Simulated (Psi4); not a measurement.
# C3H8Si: single-point calculation

- system: C3H8Si, SMILES C=CC[SiH3]
- method: wB97M-V/def2-TZVPP, RKS (Psi4 1.11)

The geometry was optimised with PBE0/def2-TZVP (4 decimals).

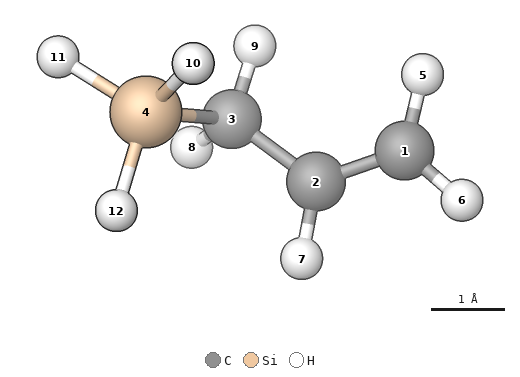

*The input geometry (ball-and-stick view, seen at a tilt; atoms are numbered from 1 in the order of the input).*

Input (run.py):
```python
import psi4
from rdkit import Chem

psi4.set_memory('5500 MB')
psi4.set_num_threads(2)
psi4.core.set_output_file('output.dat', False)

rd = Chem.SDMolSupplier('c3h8si.sdf', removeHs=False, sanitize=False)[0]
xyz = rd.GetConformer().GetPositions()
atoms = '\n'.join(f'{a.GetSymbol()} {x:.4f} {y:.4f} {z:.4f}' for a, (x, y, z) in zip(rd.GetAtoms(), xyz))
m = psi4.geometry('0 1\n' + atoms + '\nsymmetry c1')

psi4.set_options({
    'basis': 'def2-TZVPP',
    'scf_type': 'df',
    'dft_radial_points': 99,
    'dft_spherical_points': 590,
    'dft_vv10_postscf': True,
})

e_tot = psi4.energy("WB97M-V", molecule=m)
print(f'WB97M-V energy: {e_tot:.10f} Eh')
for k, v in sorted(psi4.core.scalar_variables().items()):
    print(f'{k:45s} {v:18.10f}')
```

File c3h8si.sdf:
```

     RDKit          3D

 12 11  0  0  0  0  0  0  0  0999 V2000
   -1.3790    1.3589    0.7430 C   0  0  0  0  0  0  0  0  0  0  0  0
   -0.9974    0.4947   -0.1892 C   0  0  0  0  0  0  0  0  0  0  0  0
   -0.2525   -0.7704    0.0588 C   0  0  0  0  0  0  0  0  0  0  0  0
    1.5546   -0.6168   -0.4613 Si  0  0  0  0  0  4  0  0  0  0  0  0
   -1.1912    1.1774    1.7968 H   0  0  0  0  0  0  0  0  0  0  0  0
   -1.8929    2.2768    0.4847 H   0  0  0  0  0  0  0  0  0  0  0  0
   -1.2066    0.7261   -1.2321 H   0  0  0  0  0  0  0  0  0  0  0  0
   -0.6897   -1.5999   -0.5074 H   0  0  0  0  0  0  0  0  0  0  0  0
   -0.2827   -1.0436    1.1178 H   0  0  0  0  0  0  0  0  0  0  0  0
    2.2444    0.3885    0.3884 H   0  0  0  0  0  0  0  0  0  0  0  0
    2.2474   -1.9273   -0.3229 H   0  0  0  0  0  0  0  0  0  0  0  0
    1.6397   -0.1824   -1.8818 H   0  0  0  0  0  0  0  0  0  0  0  0
  2  1  2  0
  3  2  1  0
  4  3  1  0
  5  1  1  0
  6  1  1  0
  7  2  1  0
  8  3  1  0
  9  3  1  0
 10  4  1  0
 11  4  1  0
 12  4  1  0
M  END
$$$$
```

Hardware: 2 threads of Intel Xeon @ 2.50GHz (Skylake/Cascade Lake), 160 GiB of memory available, shared host.

Launch command:
```bash
python run.py
```

Log:
```
=> Loading Basis Set <=

    Name: DEF2-TZVPP
    Role: ORBITAL
    Keyword: BASIS

         ---------------------------------------------------------
                                   SCF
                              RKS Reference
                        2 Threads,   5245 MiB Core
         ---------------------------------------------------------

  ==> Geometry <==

    Molecular point group: c1
    Full point group: C1

    Geometry (in Angstrom), charge = 0, multiplicity = 1:

       Center              X                  Y                   Z               Mass
    ------------   -----------------  -----------------  -----------------  -----------------
         C           -1.556976255809     1.420582959625     0.822293702809    12.000000000000
         C           -1.175376255809     0.556382959625    -0.109906297191    12.000000000000
         C           -0.430476255809    -0.708717040375     0.138093702809    12.000000000000
         SI           1.376623744191    -0.555117040375    -0.382006297191    27.976926534650
         H           -1.369176255809     1.239082959625     1.876093702809     1.007825032230
         H           -2.070876255809     2.338482959625     0.563993702809     1.007825032230
         H           -1.384576255809     0.787782959625    -1.152806297191     1.007825032230
         H           -0.867676255809    -1.538217040375    -0.428106297191     1.007825032230
         H           -0.460676255809    -0.981917040375     1.197093702809     1.007825032230
         H            2.066423744191     0.450182959625     0.467693702809     1.007825032230
         H            2.069423744191    -1.865617040375    -0.243606297191     1.007825032230
         H            1.461723744191    -0.120717040375    -1.802506297191     1.007825032230

  Running in c1 symmetry.

  Rotational constants: A =      0.52227  B =      0.09320  C =      0.08916 [cm^-1]
  Rotational constants: A =  15657.25860  B =   2794.14796  C =   2672.99679 [MHz]
  Nuclear repulsion =  153.748202474029654

  Charge       = 0
  Multiplicity = 1
  Electrons    = 40
  Nalpha       = 20
  Nbeta        = 20

  ==> Algorithm <==

  SCF Algorithm Type is DF.
  DIIS enabled.
  MOM disabled.
  Fractional occupation disabled.
  Guess Type is SAD.
  Energy threshold   = 1.00e-06
  Density threshold  = 1.00e-06
  Integral threshold = 1.00e-12

  ==> Primary Basis <==

  Basis Set: DEF2-TZVPP
    Blend: DEF2-TZVPP
    Number of shells: 95
    Number of basis functions: 247
    Number of Cartesian functions: 276
    Spherical Harmonics?: true
    Max angular momentum: 3

  ==> DFT Potential <==

   => LibXC <=

    Version 7.1.2

   => Composite Functional: WB97M-V <=

    wB97M-V Hyb-GGA Exchange-Correlation Functional

    Deriv               =              1
    GGA                 =           TRUE
    Meta                =           TRUE

    Exchange Hybrid     =           TRUE
    MP2 Hybrid          =          FALSE

   => Exchange-Correlation Functionals <=

    1.0000   wB97M-V exchange-correlation functional

   => Exact (HF) Exchange <=

    0.8500            HF,LR [omega = 0.3000]
    0.1500               HF

   => LibXC Density Thresholds  <==

    XC_HYB_MGGA_XC_WB97M_V:  1.00E-13

   => VV10 Non-Local Parameters <=

    VV10 B              =     6.0000E+00
    VV10 C              =     1.0000E-02

   => Molecular Quadrature <=

    Radial Scheme          =       TREUTLER
    Pruning Scheme         =           NONE
    Nuclear Scheme         =       TREUTLER

    Blocking Scheme        =         OCTREE
    BS radius alpha        =              1
    Pruning alpha          =              1
    Radial Points          =             99
    Spherical Points       =            590
    Total Points           =         661957
    Total Blocks           =           4648
    Max Points             =            256
    Max Functions          =            236
    Weights Tolerance      =       1.00E-15

   => Loading Basis Set <=

    Name: (DEF2-TZVPP AUX)
    Role: JKFIT
    Keyword: DF_BASIS_SCF

  ==> Integral Setup <==

  DFHelper Memory: AOs need 0.659 GiB; user supplied 0.659 GiB.
  SCF_SUBTYPE=INCORE selected. In-core MEM_DF algorithm will be used.
  Using in-core AOs.

  ==> MemDFJK: Density-Fitted J/K Matrices <==

    J tasked:                   Yes
    K tasked:                   Yes
    wK tasked:                  Yes
    Omega:                3.000E-01
    Memory [MiB]:               674
    Algorithm:                 Core
    Schwarz Cutoff:           1E-12
    Mask sparsity (%):       4.9894
    Fitting Condition:        1E-10

   => Auxiliary Basis Set <=

  Basis Set: (DEF2-TZVPP AUX)
    Blend: DEF2-UNIVERSAL-JKFIT
    Number of shells: 161
    Number of basis functions: 497
    Number of Cartesian functions: 582
    Spherical Harmonics?: true
    Max angular momentum: 4

  Cached 33.3% of DFT collocation blocks in 2.753 [GiB].

  Minimum eigenvalue in the overlap matrix is 1.2914040576E-04.
  Reciprocal condition number of the overlap matrix is 1.4909971444E-05.
    Using symmetric orthogonalization.

  ==> Pre-Iterations <==

  SCF Guess: Superposition of Atomic Densities via on-the-fly atomic UHF (no occupation information).

   -------------------------
    Irrep   Nso     Nmo
   -------------------------
     A        247     247
   -------------------------
    Total     247     247
   -------------------------

  VV10: post-SCF option active

  ==> Iterations <==

                           Total Energy        Delta E     RMS |[F,P]|

   @DF-RKS iter SAD:  -407.97927689537471   -4.07979e+02   0.00000e+00
   @DF-RKS iter   1:  -408.48206763413225   -5.02791e-01   2.74149e-03 DIIS/ADIIS
   @DF-RKS iter   2:  -408.58883835384762   -1.06771e-01   1.98620e-03 DIIS/ADIIS
   @DF-RKS iter   3:  -408.70986718623271   -1.21029e-01   2.13099e-04 DIIS/ADIIS
   @DF-RKS iter   4:  -408.71115486476702   -1.28768e-03   1.00772e-04 DIIS/ADIIS
   @DF-RKS iter   5:  -408.71149006973150   -3.35205e-04   3.08624e-05 DIIS
   @DF-RKS iter   6:  -408.71152213877110   -3.20690e-05   4.64362e-06 DIIS
   @DF-RKS iter   7:  -408.71152388497904   -1.74621e-06   1.33325e-06 DIIS
   @DF-RKS iter   8:  -408.71152399787610   -1.12897e-07   4.53647e-07 DIIS
  Energy and wave function converged.

  ==> Computing Non-Self-Consistent VV10 Energy Correction <==

  ==> Post-Iterations <==

   Electrons on quadrature grid:
      Ntotal   =   40.0000048966 ; deviation = 4.897e-06

    Orbital Energies [Eh]
    ---------------------

    Doubly Occupied:

       1A    -66.401354     2A    -10.357103     3A    -10.343986
       4A    -10.336433     5A     -5.437649     6A     -3.751157
       7A     -3.751036     8A     -3.750848     9A     -0.920793
      10A     -0.812854    11A     -0.676867    12A     -0.639088
      13A     -0.582066    14A     -0.539758    15A     -0.500891
      16A     -0.462172    17A     -0.444195    18A     -0.433877
      19A     -0.433053    20A     -0.347881

    Virtual:

      21A      0.075691    22A      0.082005    23A      0.111598
      24A      0.117154    25A      0.130933    26A      0.140097
      27A      0.146243    28A      0.155613    29A      0.172115
      30A      0.189475    31A      0.214595    32A      0.230513
      33A      0.246259    34A      0.259186    35A      0.267547
      36A      0.286841    37A      0.292386    38A      0.313063
      39A      0.327039    40A      0.350676    41A      0.361509
      42A      0.364058    43A      0.386472    44A      0.406299
      45A      0.410826    46A      0.433347    47A      0.441901
      48A      0.469061    49A      0.470786    50A      0.487819
      51A      0.504027    52A      0.531943    53A      0.535175
      54A      0.571649    55A      0.589376    56A      0.610173
      57A      0.633789    58A      0.659341    59A      0.677879
      60A      0.693608    61A      0.716072    62A      0.724763
      63A      0.735392    64A      0.783712    65A      0.795623
      66A      0.820073    67A      0.875654    68A      0.895933
      69A      0.914558    70A      0.923154    71A      0.932889
      72A      0.941444    73A      0.964390    74A      0.979916
      75A      1.005054    76A      1.038935    77A      1.047135
      78A      1.062759    79A      1.076365    80A      1.095572
      81A      1.116410    82A      1.132316    83A      1.159721
      84A      1.167974    85A      1.184646    86A      1.195723
      87A      1.257952    88A      1.264637    89A      1.265416
      90A      1.298187    91A      1.321689    92A      1.355335
      93A      1.370975    94A      1.381068    95A      1.386684
      96A      1.399662    97A      1.419336    98A      1.428268
      99A      1.438690   100A      1.451549   101A      1.477962
     102A      1.487624   103A      1.503653   104A      1.514098
     105A      1.522877   106A      1.547407   107A      1.557933
     108A      1.594663   109A      1.621154   110A      1.626682
     111A      1.648132   112A      1.650266   113A      1.667087
     114A      1.720866   115A      1.737326   116A      1.741446
     117A      1.791489   118A      1.813253   119A      1.893990
     120A      1.924237   121A      2.079696   122A      2.107104
     123A      2.210334   124A      2.247559   125A      2.316390
     126A      2.441643   127A      2.550119   128A      2.592789
     129A      2.598596   130A      2.658336   131A      2.680296
     132A      2.727723   133A      2.733051   134A      2.742403
     135A      2.780853   136A      2.807387   137A      2.822521
     138A      2.865761   139A      2.883942   140A      2.904121
     141A      2.923916   142A      2.958820   143A      2.970411
     144A      3.003371   145A      3.017237   146A      3.045586
     147A      3.070278   148A      3.118649   149A      3.128949
     150A      3.176207   151A      3.198010   152A      3.230227
     153A      3.245681   154A      3.267059   155A      3.288725
     156A      3.306366   157A      3.320196   158A      3.321378
     159A      3.358373   160A      3.369323   161A      3.387068
     162A      3.402696   163A      3.429447   164A      3.457148
     165A      3.484906   166A      3.494793   167A      3.510379
     168A      3.529401   169A      3.558550   170A      3.573709
     171A      3.594002   172A      3.649250   173A      3.662999
     174A      3.669030   175A      3.669984   176A      3.702658
     177A      3.732539   178A      3.742336   179A      3.764369
     180A      3.777127   181A      3.797950   182A      3.814515
     183A      3.818230   184A      3.832847   185A      3.862027
     186A      3.886939   187A      3.904353   188A      3.927044
     189A      3.971109   190A      3.973710   191A      3.994768
     192A      4.025355   193A      4.038707   194A      4.058391
     195A      4.084058   196A      4.096408   197A      4.105164
     198A      4.159737   199A      4.174356   200A      4.183529
     201A      4.213680   202A      4.219575   203A      4.250286
     204A      4.299846   205A      4.310669   206A      4.342305
     207A      4.422601   208A      4.426507   209A      4.468609
     210A      4.490937   211A      4.570115   212A      4.579731
     213A      4.606329   214A      4.643781   215A      4.655228
     216A      4.688856   217A      4.703168   218A      4.797446
     219A      4.831522   220A      4.852613   221A      4.873526
     222A      4.898386   223A      4.971210   224A      5.019764
     225A      5.058232   226A      5.158619   227A      5.186811
     228A      5.266262   229A      5.307464   230A      5.362997
     231A      5.378271   232A      5.388092   233A      5.422449
     234A      5.442288   235A      5.461490   236A      5.526002
     237A      5.628396   238A      5.693198   239A      5.842766
     240A      6.319781   241A      6.825270   242A      6.881388
     243A      6.894463   244A     12.429420   245A     23.184738
     246A     23.451426   247A     23.908720

    Final Occupation by Irrep:
              A
    DOCC [    20 ]
    NA   [    20 ]
    NB   [    20 ]

  @DF-RKS Final Energy:  -408.55264348159068

   => Energetics <=

    Nuclear Repulsion Energy =            153.7482024740296538
    One-Electron Energy =                -864.7752511450862585
    Two-Electron Energy =                 331.4406637084624663
    DFT Exchange-Correlation Energy =     -29.1251289593981788
    Empirical Dispersion Energy =           0.0000000000000000
    VV10 Nonlocal Energy =                  0.1588704404016281
    Total Energy =                       -408.5526434815906782

Computation Completed

Properties will be evaluated at   0.000000,   0.000000,   0.000000 [a0]

Properties computed using the SCF density matrix

 Multipole Moments:

 ------------------------------------------------------------------------------------
     Multipole            Electronic (a.u.)      Nuclear  (a.u.)        Total (a.u.)
 ------------------------------------------------------------------------------------

 L = 1.  Multiply by 2.5417464519 to convert [e a0] to [Debye]
 Dipole X            :          0.3214897           -0.4906678           -0.1691781
 Dipole Y            :         -0.4230266            0.2776355           -0.1453911
 Dipole Z            :         -0.4160702            0.4396412            0.0235710
 Magnitude           :                                                    0.2243109

 ------------------------------------------------------------------------------------

	total time  =        158 seconds =       2.63 minutes
```

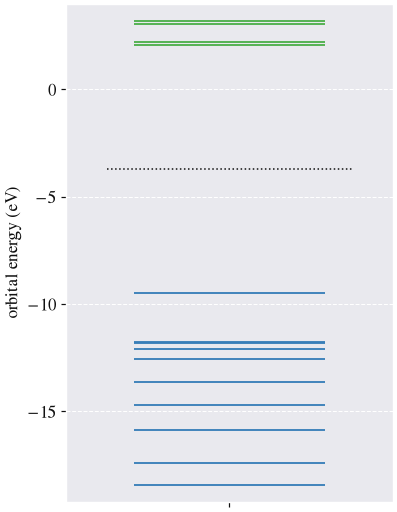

*Orbital energies near the frontier; the dotted line parts filled from empty levels, and levels within 0.02 eV of each other stand side by side.*

Highest filled −9.47 eV, lowest empty 2.06 eV, 11.53 eV apart.

Key numbers:

- outcome: converged
- total energy: −408.552643 hartree
- basis functions: 247
- HOMO: −9.47 eV
- LUMO: 2.06 eV
- dipole moment: 0.57 D
- wall time: 2.7 min (CPU time 8.9 min)
- peak memory: 3.8 GiB
